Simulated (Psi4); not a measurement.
Run report: O3, excited-state calculation

System: O3.
Method: TDDFT (B3LYP)/6-311+G**, RKS (Psi4 1.11).

The geometry comes from this level: PBE0-D4/def2-TZVP.

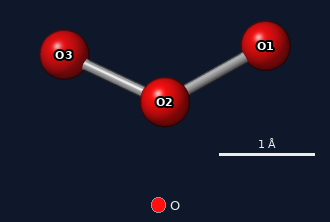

Fig. 1: The structure as given in the input (ball-and-stick view, seen at a tilt; atoms are numbered from 1 in the order of the input). Bond lengths as drawn: O–O 1.24 Å.

Input file (run.py):
```python
import psi4

psi4.set_memory('1600 MB')
psi4.set_num_threads(1)
psi4.core.set_output_file('psi4.out', False)

geom = psi4.geometry("""
O      0.848700    -0.535900     0.409500
O     -0.228900    -0.317600    -0.159400
O     -0.619800     0.853500    -0.250100
symmetry c1
""")

psi4.set_options({
    'basis': '6-311+G**',
    'puream': True,
    'scf_type': 'pk',
    'dft_radial_points': 75,
    'dft_spherical_points': 302,
    'save_jk': True,
})

from psi4.driver.procrouting.response.scf_response import tdscf_excitations
energy_value, wavefunction = psi4.energy("B3LYP", return_wfn=True)
states = tdscf_excitations(wavefunction, states=4, tda=False)
for k, s in enumerate(states, 1):
    print(f"root {k}: {s['EXCITATION ENERGY'] * 27.211386:.4f} eV  f = {s['OSCILLATOR STRENGTH (LEN)']:.4f}  {s['SYMMETRY']}")
print(f'B3LYP energy: {energy_value:.10f} Eh')
```

Run as:
```bash
python run.py
```

The program's output:
```
=> Loading Basis Set <=

    Name: 6-311+G**
    Role: ORBITAL
    Keyword: BASIS

         ---------------------------------------------------------
                                   SCF
                              RKS Reference
                        1 Threads,   1525 MiB Core
         ---------------------------------------------------------

  ==> Geometry <==

    Molecular point group: c1
    Full point group: Cs

    Geometry (in Angstrom), charge = 0, multiplicity = 1:

       Center              X                  Y                   Z               Mass
    ------------   -----------------  -----------------  -----------------  -----------------
         O            0.941013495675    -0.538204748174     0.000000000000    15.994914619570
         O           -0.277369937099    -0.318965904124    -0.000000000000    15.994914619570
         O           -0.663643558576     0.857170652298     0.000000000000    15.994914619570

  Running in c1 symmetry.

  Rotational constants: A =      3.93245  B =      0.46614  C =      0.41674 [cm^-1]
  Rotational constants: A = 117891.98564  B =  13974.45955  C =  12493.52542 [MHz]
  Nuclear repulsion =   70.641648328371076

  Charge       = 0
  Multiplicity = 1
  Electrons    = 24
  Nalpha       = 12
  Nbeta        = 12

  ==> Algorithm <==

  SCF Algorithm Type is PK.
  DIIS enabled.
  MOM disabled.
  Fractional occupation disabled.
  Guess Type is SAD.
  Energy threshold   = 1.00e-06
  Density threshold  = 1.00e-06
  Integral threshold = 1.00e-12

  ==> Primary Basis <==

  Basis Set: 6-311+G**
    Blend: 6-311+G**
    Number of shells: 30
    Number of basis functions: 66
    Number of Cartesian functions: 69
    Spherical Harmonics?: true
    Max angular momentum: 2

  ==> DFT Potential <==

   => LibXC <=

    Version 7.1.2

   => Composite Functional: B3LYP <=

    B3LYP Hyb-GGA Exchange-Correlation Functional

    Deriv               =              1
    GGA                 =           TRUE
    Meta                =          FALSE

    Exchange Hybrid     =           TRUE
    MP2 Hybrid          =          FALSE

   => Exchange Functionals <=

    0.0800   Slater exchange
    0.7200         Becke 88

   => Exact (HF) Exchange <=

    0.2000               HF

   => Correlation Functionals <=

    0.1900   Vosko, Wilk & Nusair (VWN5_RPA)
    0.8100   Lee, Yang & Parr

   => LibXC Density Thresholds  <==

    XC_HYB_GGA_XC_B3LYP:  1.00E-15

   => Molecular Quadrature <=

    Radial Scheme          =       TREUTLER
    Pruning Scheme         =           NONE
    Nuclear Scheme         =       TREUTLER

    Blocking Scheme        =         OCTREE
    BS radius alpha        =              1
    Pruning alpha          =              1
    Radial Points          =             75
    Spherical Points       =            302
    Total Points           =          66122
    Total Blocks           =            553
    Max Points             =            256
    Max Functions          =             66
    Weights Tolerance      =       1.00E-15

  ==> Integral Setup <==

  Using in-core PK algorithm.
   Calculation information:
      Number of atoms:                   3
      Number of AO shells:              30
      Number of primitives:             57
      Number of atomic orbitals:        69
      Number of basis functions:        66

      Integral cutoff                 1.00e-12
      Number of threads:                 1

  Performing in-core PK
  Using 4890732 doubles for integral storage.
  We computed 104679 shell quartets total.
  Whereas there are 108345 unique shell quartets.

  ==> DiskJK: Disk-Based J/K Matrices <==

    J tasked:                  Yes
    K tasked:                  Yes
    wK tasked:                  No
    Memory [MiB]:             1030
    Schwarz Cutoff:          1E-12

  Cached 100.0% of DFT collocation blocks in 0.111 [GiB].

  Minimum eigenvalue in the overlap matrix is 6.2903605467E-04.
  Reciprocal condition number of the overlap matrix is 1.0971002199E-04.
    Using symmetric orthogonalization.

  ==> Pre-Iterations <==

  SCF Guess: Superposition of Atomic Densities via on-the-fly atomic UHF (no occupation information).

   -------------------------
    Irrep   Nso     Nmo
   -------------------------
     A         66      66
   -------------------------
    Total      66      66
   -------------------------

  ==> Iterations <==

                        Total Energy        Delta E     RMS |[F,P]|

   @RKS iter SAD:  -225.28065378024090   -2.25281e+02   0.00000e+00
   @RKS iter   1:  -225.34422650280152   -6.35727e-02   9.95298e-03 ADIIS/DIIS
   @RKS iter   2:  -224.97441132951835    3.69815e-01   1.91682e-02 ADIIS/DIIS
   @RKS iter   3:  -225.47706648287229   -5.02655e-01   1.43473e-03 ADIIS/DIIS
   @RKS iter   4:  -225.47948239921959   -2.41592e-03   4.68902e-04 ADIIS/DIIS
   @RKS iter   5:  -225.47980884199092   -3.26443e-04   5.83572e-05 DIIS
   @RKS iter   6:  -225.47981141699995   -2.57501e-06   3.30320e-05 DIIS
   @RKS iter   7:  -225.47981255038636   -1.13339e-06   2.05349e-05 DIIS
   @RKS iter   8:  -225.47981326362827   -7.13242e-07   9.38864e-07 DIIS
  Energy and wave function converged.

  ==> Post-Iterations <==

   Electrons on quadrature grid:
      Ntotal   =   24.0000014412 ; deviation = 1.441e-06

    Orbital Energies [Eh]
    ---------------------

    Doubly Occupied:

       1A    -19.442346     2A    -19.255389     3A    -19.255358
       4A     -1.413454     5A     -1.135379     6A     -0.789924
       7A     -0.632321     8A     -0.618391     9A     -0.611537
      10A     -0.382009    11A     -0.365219    12A     -0.352711

    Virtual:

      13A     -0.197905    14A      0.062696    15A      0.067470
      16A      0.092230    17A      0.115141    18A      0.128558
      19A      0.170233    20A      0.187061    21A      0.200158
      22A      0.210069    23A      0.211129    24A      0.215730
      25A      0.272697    26A      0.303883    27A      0.345859
      28A      0.894164    29A      0.894732    30A      0.917128
      31A      0.942598    32A      0.976243    33A      0.981747
      34A      0.993321    35A      1.008457    36A      1.068169
      37A      1.209282    38A      1.468286    39A      1.495217
      40A      2.110127    41A      2.211596    42A      2.301606
      43A      2.604731    44A      2.628965    45A      2.718516
      46A      2.731227    47A      2.747586    48A      2.830987
      49A      2.965957    50A      3.240291    51A      3.413348
      52A      3.446970    53A      3.817563    54A      3.824083
      55A      4.634895    56A      4.691533    57A      4.702680
      58A      4.876432    59A      4.898557    60A      4.955029
      61A      4.965313    62A      5.721436    63A      6.404440
      64A     49.569093    65A     49.663446    66A     49.754529

    Final Occupation by Irrep:
              A
    DOCC [    12 ]
    NA   [    12 ]
    NB   [    12 ]

  @RKS Final Energy:  -225.47981326362827

   => Energetics <=

    Nuclear Repulsion Energy =             70.6416483283710761
    One-Electron Energy =                -448.8837193250877817
    Two-Electron Energy =                 173.4412998554076921
    DFT Exchange-Correlation Energy =     -20.6790421223192382
    Empirical Dispersion Energy =           0.0000000000000000
    VV10 Nonlocal Energy =                  0.0000000000000000
    Total Energy =                       -225.4798132636282730

Computation Completed

Properties will be evaluated at   0.000000,   0.000000,   0.000000 [a0]

Properties computed using the SCF density matrix

 Multipole Moments:

 ------------------------------------------------------------------------------------
     Multipole            Electronic (a.u.)      Nuclear  (a.u.)        Total (a.u.)
 ------------------------------------------------------------------------------------

 L = 1.  Multiply by 2.5417464519 to convert [e a0] to [Debye]
 Dipole X            :         -0.1853208            0.0000000           -0.1853208
 Dipole Y            :         -0.2130944            0.0000000           -0.2130944
 Dipole Z            :          0.0000000            0.0000000            0.0000000
 Magnitude           :                                                    0.2824058

 ------------------------------------------------------------------------------------

	total time  =          1 seconds =       0.02 minutes

******************************************************************************************
**********                               WARNING                                **********
**********       The names of excited state variables changed between 1.5       **********
**********     and 1.6. For a quick solution, remove the symmetry specifier     **********
**********   from the variable name. For full details, see 'Notes on Psivars'   **********
**********                        in the documentation.                         **********
******************************************************************************************

         ---------------------------------------------------------
                         TDSCF excitation energies
         ---------------------------------------------------------

  ==> Options <==

     Residual threshold  : 1.0000e-04
     Initial guess       : denominators
     Reference           : RHF
     Solver type         : RPA (Hamiltonian)

  ==> Requested Excitations <==

      4 singlet states with A symmetry

  ==> Seeking the lowest 4 singlet states with A symmetry

                        Generalized Hamiltonian Solver

  ==> Options <==

    Max number of iterations        = 60
    Eigenvector tolerance           = 1.0000e-04
    Max number of expansion vectors = 800

  => Iterations <=
                              Max[D[value]]     Max[|R|]   # vectors
  HamiltonianSolver iter   1:   3.49007e-01  3.99535e-01     16
  HamiltonianSolver iter   2:   5.06023e-02  9.48074e-02     24
  HamiltonianSolver iter   3:   1.29770e-03  2.31717e-02     32
  HamiltonianSolver iter   4:   5.32892e-05  4.31455e-03     40
  HamiltonianSolver iter   5:   1.83850e-06  1.25089e-03     44
  HamiltonianSolver iter   6:   8.59210e-08  4.11718e-04     48
  HamiltonianSolver iter   7:   7.08523e-09  1.41645e-04     52
  HamiltonianSolver iter   8:   6.69472e-10  4.29823e-05     54      Converged

******************************************************************************************
**********                               WARNING                                **********
**********  Length-gauge rotatory strengths are **NOT** gauge-origin invariant  **********
******************************************************************************************

                                    Excitation Energy         Total Energy        Oscillator Strength             Rotatory Strength
     #   Sym: GS->ES (Trans)        au              eV              au          au (length)    au (velocity)    au (length)    au (velocity)
    ---- -------------------- --------------- --------------- --------------- --------------- --------------- --------------- ---------------
     1        A->A (1 A)       0.07997         2.17614        -225.39984       0.0000          0.0000         -0.0000          0.0000
     2        A->A (1 A)       0.09003         2.44991        -225.38978       0.0000          0.0000          0.0000          0.0000
     3        A->A (1 A)       0.20411         5.55418        -225.27570       0.1352          0.1086         -0.0000          0.0000
     4        A->A (1 A)       0.34452         9.37473        -225.13530       0.0028          0.0035          0.0000          0.0000

Contributing excitations and de-excitations
Only contributions with abs(coeff) > 1.00e-01 will be printed:

Excited State    1 (1 A):   0.07997 au   569.74 nm f = 0.0000
  Sums of squares: Xssq =  1.009900e+00; Yssq =  9.900406e-03; Xssq - Yssq =  1.000000e+00
     12a  ->  13a     1.004303 (100.862%)

Excited State    2 (1 A):   0.09003 au   506.08 nm f = 0.0000
  Sums of squares: Xssq =  1.004535e+00; Yssq =  4.535146e-03; Xssq - Yssq =  1.000000e+00
     11a  ->  13a    -1.001722 (100.345%)

Excited State    3 (1 A):   0.20411 au   223.23 nm f = 0.1352
  Sums of squares: Xssq =  1.067522e+00; Yssq =  6.752247e-02; Xssq - Yssq =  1.000000e+00
     10a  ->  13a    -0.988633 (97.739%)
     11a  ->  14a     0.173886 ( 3.024%)
     12a  ->  16a     0.111390 ( 1.241%)
     12a  ->  24a     0.122971 ( 1.512%)
     10a  <-  13a     0.230313 ( 5.304%)

Excited State    4 (1 A):   0.34452 au   132.25 nm f = 0.0028
  Sums of squares: Xssq =  1.001359e+00; Yssq =  1.359475e-03; Xssq - Yssq =  1.000000e+00
      8a  ->  13a    -0.996668 (99.335%)

******************************************************************************************
**********                               WARNING                                **********
**********       The names of excited state variables changed between 1.5       **********
**********     and 1.6. For a quick solution, remove the symmetry specifier     **********
**********   from the variable name. For full details, see 'Notes on Psivars'   **********
**********                        in the documentation.                         **********
******************************************************************************************
```

Standard output:
```
root 1: 2.1761 eV  f = 0.0000  A
root 2: 2.4499 eV  f = 0.0000  A
root 3: 5.5542 eV  f = 0.1352  A
root 4: 9.3747 eV  f = 0.0028  A
B3LYP energy: -225.4798132636 Eh
```

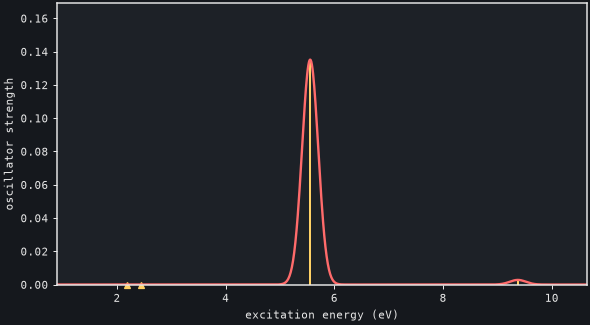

Fig. 2: Computed excitations as sticks (degenerate states added up, dark ones marked on the axis), with a Gaussian envelope of 0.35 eV full width at half maximum, scaled to the tallest. Of the 4 states the lowest lies at 2.18 eV (f = 0.000); the strongest line is at 5.55 eV, or 223 nm (f = 0.135).

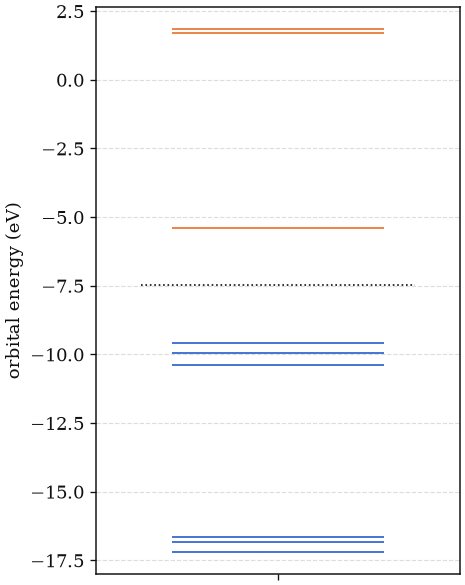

Fig. 3: Orbital energies near the frontier; the dotted line parts filled from empty levels, and levels within 0.02 eV of each other stand side by side. Highest filled −9.60 eV, lowest empty −5.39 eV, 4.21 eV apart.

Key numbers:

```csv
quantity,value
outcome,converged
total energy,−225.479813 hartree
basis functions,66
HOMO,−9.60 eV
LUMO,−5.39 eV
dipole moment,0.72 D
lowest excitation,2.18 eV
hardware,"1 thread of Intel Xeon (Granite Rapids), 16 GiB of memory available, shared host"
wall time,7.2 s
peak memory,0.35 GiB
```
